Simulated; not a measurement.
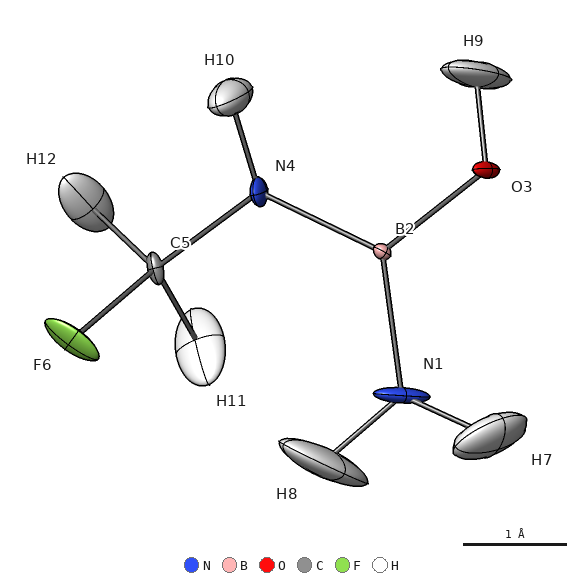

Displacement ellipsoids at the 50 % level, from the internal vibrations of the free molecule (harmonic, no overall translation or rotation; no half-axis is drawn under 0.075 Å). Vibrations computed with RKS PBE0-D4/def2-TZVP. Temperature: 400 K.

Give the displacement parameters, one line for each set of equivalent atoms.

```csv
atom,U_eq (Å²),rms amplitudes (Å)
N1,0.0150,"0.040, 0.082, 0.191"
B2,0.0031,"0.044, 0.057, 0.064"
O3,0.0077,"0.045, 0.053, 0.135"
N4,0.0094,"0.035, 0.095, 0.135"
C5,0.0050,"0.038, 0.052, 0.104"
F6,0.0186,"0.032, 0.114, 0.204"
H7,0.0435,"0.105, 0.203, 0.280"
H8,0.0651,"0.091, 0.218, 0.374"
H9,0.0485,"0.080, 0.164, 0.335"
H10,0.0322,"0.110, 0.127, 0.261"
H11,0.0431,"0.083, 0.165, 0.309"
H12,0.0369,"0.084, 0.141, 0.290"
```

The PBE0-D4/def2-TZVP vibrational analysis behind this (12 atoms in its input) needed 1.8 min of wall time on 4 threads of Intel Xeon 6975P-C. The host was shared with other jobs. The program was a development build.
